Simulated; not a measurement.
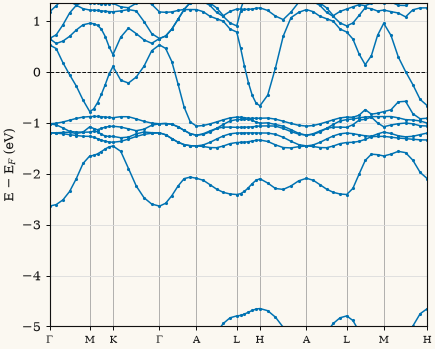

Band structure. Energies are counted from the Fermi level. The path runs straight from each named point to the next. The path has few k points, so lines between them are rough.

Which Bravais lattice do the labels of the path belong to?

A hexagonal (primitive) lattice: the path Γ–M–K–Γ–A–L–H–A–L–M–H runs through the special points of its Brillouin zone.

Calculation on LaNiH, space group P-6m2 (No. 187), 3 atoms in the cell.

Method: DFT with r2SCAN, PAW plane waves, no spin polarisation, 7×7×6 k mesh, 500 eV cutoff.

Metal, semiconductor or insulator?

A metal: bands cross the Fermi level along this path.

Which levels at M lie nearest to the Fermi level?

At M the nearest levels lie 0.78 eV below and 0.95 eV above the Fermi level.

The run has no spin polarisation, so a magnetic state may lie lower. The structure was built from a prototype or by substitution, so it need not be a known phase. The cell is at −12 GPa in this functional.

The run behind this (3 atoms in its input) took 40 s (wall time) on one thread (processor not recorded). The program was a development build.
